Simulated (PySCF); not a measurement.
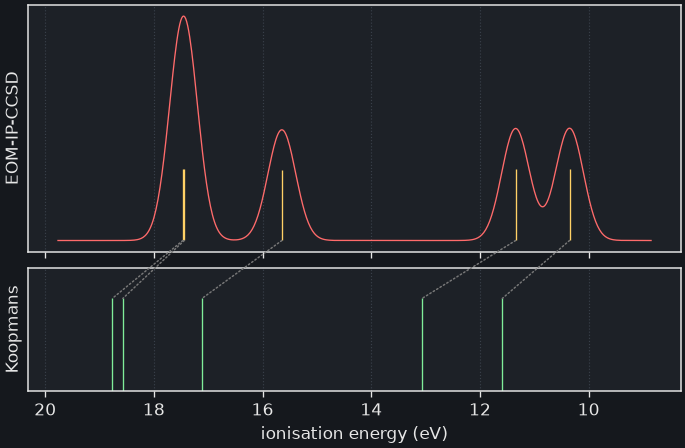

Valence photoelectron lines of NH₃O, SMILES NO: vertical EOM-IP-CCSD/aug-cc-pVDZ (frozen core, PySCF 2.14.0, at a PBE0-D3(BJ)/def2-SVP geometry (no frequency check); 5 lines, one for each of the 5 highest orbitals, so a line of a deeper orbital can be missing among them) above, Hartree-Fock orbital energies with the sign turned below, non-relativistic; dotted lines join each line to its leading orbital. Stick heights are one-hole weights (summed over degenerate lines), not cross-sections; Gaussian width 0.60 eV.

> What is the first vertical ionisation energy, and how far is Koopmans' value off?

10.35 eV from the HOMO; Koopmans gives 11.59 eV, 1.24 eV too high.

> Do correlation and relaxation change the order of the lines?

Not among these holes, which come in the order of the orbitals, HOMO, HOMO−1, HOMO−2, HOMO−3, HOMO−4. Some lines lie within 0.1 eV of each other, so their order isn't settled.

Caveats: small basis, so the lines can lie some tenths of an eV too low.

Time and hardware: the PySCF run behind this (5 atoms in its input) took 23 s (wall time) on one thread (processor not recorded).
